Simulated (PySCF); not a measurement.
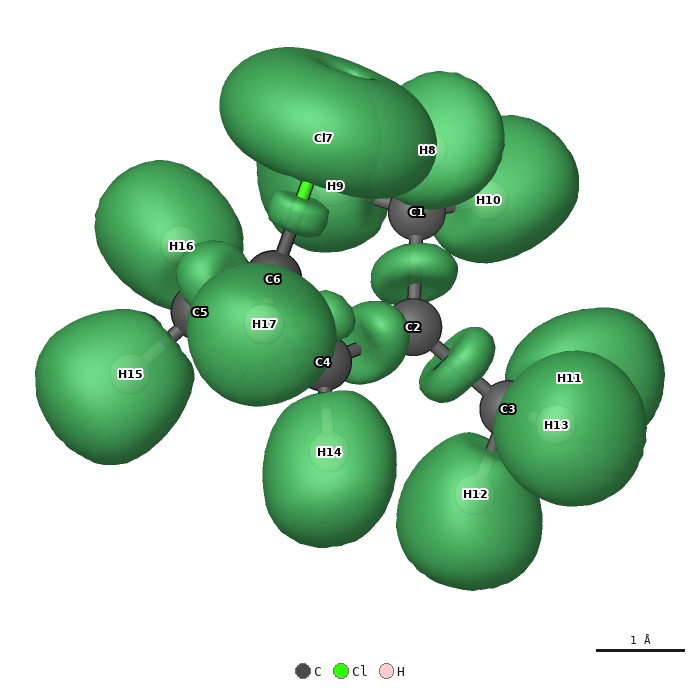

The picture shows: C6H10Cl (charge +1). Isosurface of the ELF at 0.8 (green), seen at a tilt. Core shells and regions of very low density are left out.

Geometry: GFN2-xTB.

Computed with PySCF 2.14.0, PBE0/def2-SVPD, SCF density, gas phase.

```xyz
17

C    -0.9657   -1.2496    0.4129
C    -0.7247    0.1107   -0.0170
C    -1.8161    1.0880    0.0017
C     0.5654    0.5653   -0.3900
C     1.6676   -0.3359   -0.9531
C     1.8674    0.1553    0.4113
Cl    1.8087   -0.9057    1.7808
H    -0.3882   -1.3979    1.3441
H    -0.5500   -1.9943   -0.2662
H    -2.0145   -1.4589    0.5990
H    -2.7808    0.6343    0.2079
H    -1.8641    1.6398   -0.9390
H    -1.6165    1.8475    0.7634
H     0.6049    1.5979   -0.7194
H     2.2542    0.0916   -1.7535
H     1.4308   -1.3803   -1.0888
H     2.5147    1.0044    0.5960
```

Identify the bonds, lone pairs and shells in this picture.

Answer. At this value the surface marks out six regions between bonded C–C atoms (shared pairs), one region between bonded C–Cl atoms (shared pairs), ten regions around hydrogen nuclei and one ring or bowl of non-bonding electrons around Cl.

Values along some short contacts:
C–C (1.42 Å): the ELF peaks at about 0.95 between the atoms; localised, covalent bonding. C–Cl (1.73 Å): the ELF peaks at about 0.90 between the atoms; a shared electron pair.

Cost: the TDDFT PBE0/def2-SVPD run behind this (17 atoms in its input) took 78 s of wall time on one thread of Arm Neoverse N1, with a peak memory of 0.86 GiB. The host was shared with other jobs.
